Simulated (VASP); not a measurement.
# 1T-BiTeI bilayer: electron bands

1T-BiTeI bilayer, a = 4.337 Å in the plane. The bands below were taken from a PBE calculation by VASP (a plane-wave cutoff of 350 eV and 9 × 9 × 1 k-points). Dots are the computed points. Zero is the top of the valence band.

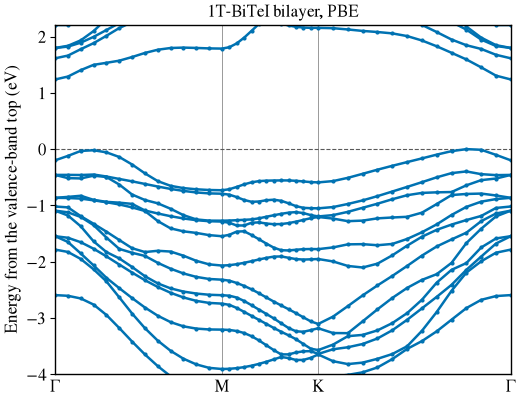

Along this path the valence-band top lies between Γ and K (about 23 % of the way from Γ) and the conduction-band bottom at Γ. The gap between them is 1.24 eV and indirect; the smallest vertical gap is 1.41 eV, between Γ and K (about 8 % of the way from Γ). Gaps from PBE tend to fall short of measured ones, often by a third or more. Spin–orbit coupling is left out.

| point | highest filled (eV) | lowest empty (eV) | difference (eV) |
| --- | --- | --- | --- |
| Γ | −0.20 | 1.24 | 1.44 |
| M | −0.73 | 1.79 | 2.52 |
| K | −0.59 | 2.15 | 2.75 |

Run time: 30 s on 4 MPI ranks of AMD EPYC 7R43 (Zen 3), shared host (VASP, SCF and bands, PBE+D3(BJ), BiTeI, 6 atoms, k-mesh 9×9×1, cutoff 350 eV).
